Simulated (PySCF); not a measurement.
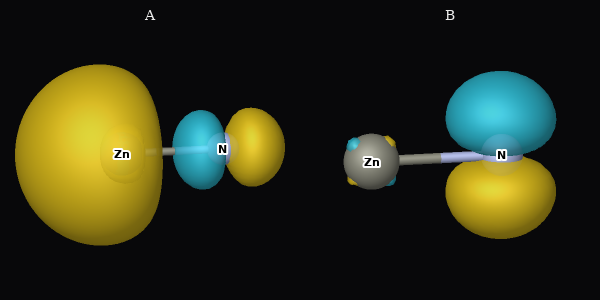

Figure. ZnN (quartet). Two frontier α-spin orbitals, each drawn at the value that holds 80 % of its norm (yellow and cyan are the two phases), in no order; of a degenerate pair one member is drawn.

Method: PySCF, PBE0/cc-pVDZ(-PP), non-relativistic Hamiltonian with scalar-relativistic core potentials where named, at a bond length of 2.058 Å.

Label each orbital by symmetry, say whether it is occupied, and order them by energy.

Answer. Orbital B: π, occupied in this spin, −9.27 eV; mainly on N (95 %).
Orbital A: σ, occupied in this spin, −6.07 eV; mainly on Zn (85 %).
